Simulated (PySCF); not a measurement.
NMR shielding calculation, with input and output: C₆H₁₁NOSi

The run: NMR shielding calculation of C₆H₁₁NOSi, SMILES CC(C)c1coc([SiH3])n1. Method and program: GIAO B97-2/pcSseg-1 NMR shielding, non-relativistic, IEF-PCM acetone (PySCF 2.14.0).

The geometry comes from this level: GFN2-xTB. Figures and captions count atoms from 1; the log counts them from 0 in places.

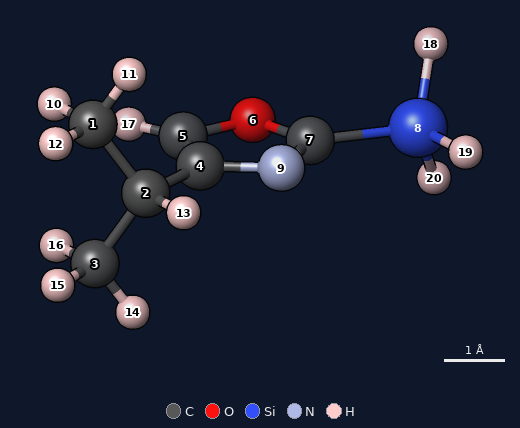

The structure as given in the input (ball-and-stick view, seen at a tilt; atoms are numbered from 1 in the order of the input). Bond lengths as drawn: C–C 1.36 to 1.53 Å, C–H 1.07 to 1.09 Å, C–N 1.30 to 1.37 Å, C–O 1.35 Å, C–Si 1.87 Å and H–Si 1.46 to 1.47 Å.

The input
```
{"job": {"xc": "B97-2", "basis": "pcSseg-1", "solvent": "acetone", "kind": "nmr", "pop": true}, "charge": 0, "multiplicity": 1}
C     -2.135356     1.319770     0.276426
C     -1.445677    -0.040663     0.392509
C     -2.282065    -1.132232    -0.277553
C     -0.079804     0.013634    -0.209059
C      0.307951     0.280165    -1.490225
O      1.654133     0.212074    -1.547196
C      2.049207    -0.095129    -0.294149
Si     3.872191    -0.295192     0.092748
N      1.048120    -0.220531     0.524925
H     -2.279891     1.584715    -0.768758
H     -1.534837     2.093235     0.749507
H     -3.107126     1.290312     0.763895
H     -1.316489    -0.287504     1.450519
H     -1.785428    -2.096371    -0.196760
H     -3.256501    -1.204138     0.200145
H     -2.428847    -0.905481    -1.331387
H     -0.221170     0.515833    -2.390244
H      4.550770     0.949975    -0.275474
H      3.993170    -0.578140     1.517389
H      4.392503    -1.393654    -0.725661
```

The first line tells a small driver script what to run in PySCF; the rest is the geometry in Å.

Launch command:
```bash
OMP_NUM_THREADS=1 python <driver script> task.json out
```

The program's output
```
coarse grid: 17112 points
cycle   1  E = -654.4316099680  dE =  1.274e+00  |g| = 5.294e-01  |ddm| = 4.056e+00
cycle   2  E = -654.3961532061  dE =  3.546e-02  |g| = 6.906e-01  |ddm| = 9.355e-01
cycle   3  E = -654.4936578452  dE = -9.750e-02  |g| = 8.131e-02  |ddm| = 4.953e-01
cycle   4  E = -654.4947889983  dE = -1.131e-03  |g| = 3.551e-02  |ddm| = 7.545e-02
cycle   5  E = -654.4950698309  dE = -2.808e-04  |g| = 7.265e-03  |ddm| = 3.028e-02
cycle   6  E = -654.4950791494  dE = -9.318e-06  |g| = 4.017e-03  |ddm| = 9.347e-03
cycle   7  E = -654.4950830812  dE = -3.932e-06  |g| = 6.477e-04  |ddm| = 3.589e-03
final grid: 160472 points
cycle   8  E = -654.5473939863  dE = -8.166e-05  |g| = 5.019e-03  |ddm| = 3.711e-02
cycle   9  E = -654.5473898769  dE =  4.109e-06  |g| = 6.714e-03  |ddm| = 7.006e-03
cycle  10  E = -654.5473975141  dE = -7.637e-06  |g| = 1.239e-03  |ddm| = 4.493e-03
cycle  11  E = -654.5473977476  dE = -2.335e-07  |g| = 5.093e-04  |ddm| = 1.170e-03
cycle  12  E = -654.5473978065  dE = -5.893e-08  |g| = 8.228e-05  |ddm| = 4.530e-04
cycle  13  E = -654.5473978077  dE = -1.153e-09  |g| = 3.966e-05  |ddm| = 9.100e-05
cycle  14  E = -654.5473978080  dE = -3.540e-10  |g| = 4.127e-06  |ddm| = 3.169e-05
```

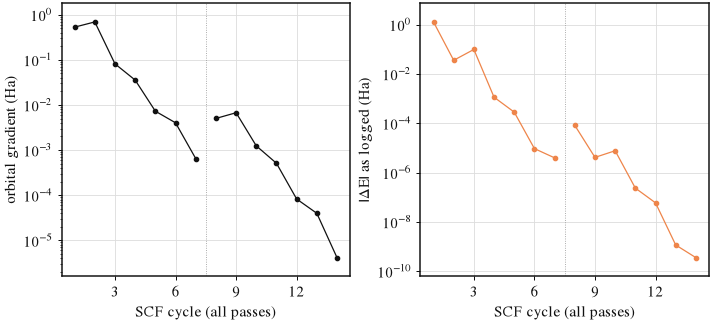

Convergence of the self-consistent field: orbital gradient and size of the energy change against the SCF cycle. The dotted line marks the change from a coarse to the final integration grid. The first 7 cycles use a coarse grid, the final grid takes over at cycle 8, and the field converges after 14 cycles in all.

```
converged SCF energy = -654.5473978080

GIAO shielding tensors (ppm)
atom      isotropic    diamagn.    paramagn.     s11        s22        s33       span
  0 C      159.742     247.588     -87.846    143.856    152.584    182.787     38.931
  1 C      153.344     243.299     -89.955    147.992    148.153    163.888     15.897
  2 C      159.715     247.481     -87.766    143.818    152.559    182.770     38.952
  3 C       31.510     260.490    -228.980    -45.937     24.035    116.434    162.371
  4 C       42.350     258.616    -216.267    -37.024     46.217    117.856    154.879
  5 O      -11.408     402.710    -414.118   -174.643    -73.147    213.565    388.208
  6 C       24.629     258.948    -234.319    -40.128     24.794     89.221    129.349
  7 Si     437.646     879.864    -442.218    413.545    441.448    457.944     44.398
  8 N      -46.653     332.297    -378.950   -212.293   -124.696    197.030    409.323
  9 H       30.618      31.334      -0.716     26.916     29.543     35.394      8.478
 10 H       30.382      31.026      -0.644     26.254     28.743     36.150      9.897
 11 H       30.415      29.431       0.984     26.394     27.491     37.360     10.966
 12 H       28.836      32.681      -3.845     24.940     27.385     34.182      9.242
 13 H       30.380      30.890      -0.510     26.249     28.743     36.148      9.899
 14 H       30.414      29.343       1.071     26.394     27.489     37.358     10.964
 15 H       30.618      31.243      -0.625     26.918     29.544     35.393      8.475
 16 H       23.610      34.149     -10.539     20.815     22.338     27.676      6.860
 17 H       27.381      27.828      -0.447     24.042     25.783     32.318      8.276
 18 H       27.489      28.324      -0.835     23.560     26.855     32.051      8.491
 19 H       27.377      27.790      -0.414     24.106     25.688     32.336      8.229
```

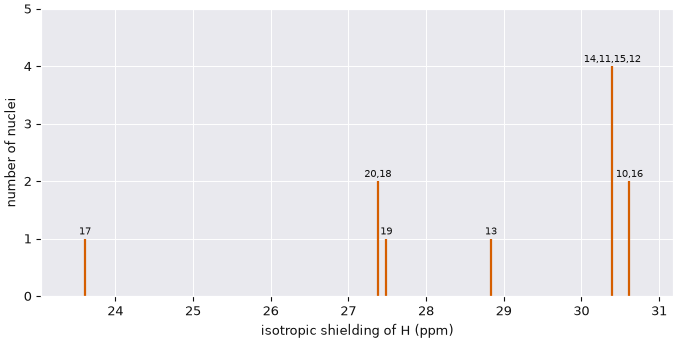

Isotropic shieldings of the hydrogen nuclei in this fixed geometry, labelled by atom number; shielding grows to the right, so chemical shift grows to the left. The least shielded is H17 (23.6 ppm), the most shielded H16 (30.6 ppm).

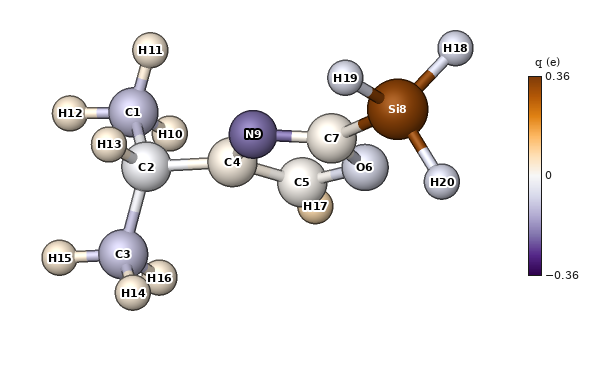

Hirshfeld charges, as the colour of each atom (ball-and-stick view, seen at a tilt; atoms are numbered from 1 in the order of the input). By element: C −0.11 to +0.02, O −0.07, Si +0.34, N −0.22 and H −0.07 to +0.08 e.

Key numbers

- outcome: converged
- total energy: −654.547398 hartree
- HOMO: −6.69 eV
- LUMO: −0.59 eV
- dipole moment: 1.81 D
- isotropic shielding, C: 24.6 to 159.7 ppm
- isotropic shielding, O: −11.4 ppm
- isotropic shielding, Si: 437.6 ppm
- isotropic shielding, N: −46.7 ppm
- isotropic shielding, H: 23.6 to 30.6 ppm
- hardware: 1 CPU thread, shared host
- wall time: 39 s
- peak memory: 1.1 GiB

Hardware: one thread of Arm Neoverse V2. The machine was shared with other jobs.
